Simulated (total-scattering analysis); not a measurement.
# Liquid Cu₇₁Ta₂₉: where atoms sit, and which

600 atoms of liquid Cu₇₁Ta₂₉ at 1350 K were simulated by classical molecular dynamics, EAM Cu-Ta potential (Zhou, Johnson and Wadley, Phys. Rev. B 69, 144113 (2004)). The density is 11.04 g/cm³. All curves are averages over 8.0 ps. How it was made: 600 atoms placed at random at 10.7 g/cm³, melted at 4440 K for 8 ps, cooled at 50 K/ps. Whether it lies above its melting point isn't tested.

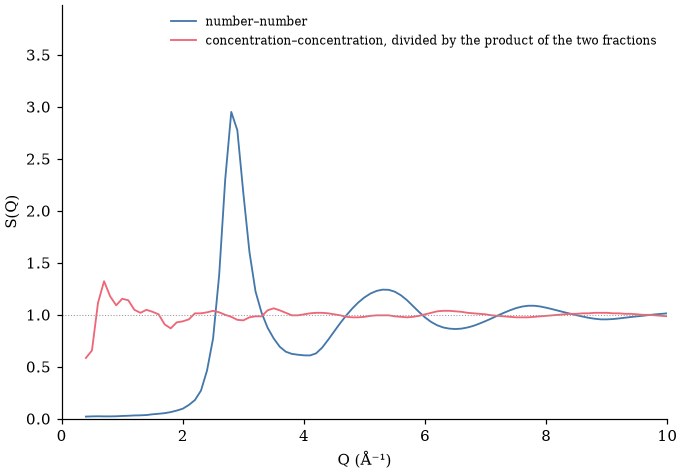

The number–number function only asks where atoms sit, not which kind they are. It is highest at 2.83 Å⁻¹. The concentration function asks how Ta and Cu are spread over those places. It would be 1 at every Q in a random mix; here it lies between 0.58 and 1.32. Counted within 3.8 Å, 69 % of the neighbours of Ta are Cu, which makes up 71 % of all atoms, and 31 % of those of Cu are Ta (29 % of all atoms): there is hardly any preference.

Measured cost: 79 s on 1 thread of Arm Neoverse V1, shared host (LAMMPS, dynamics of 65988 steps in all, Ta22Cu53, 600 atoms).
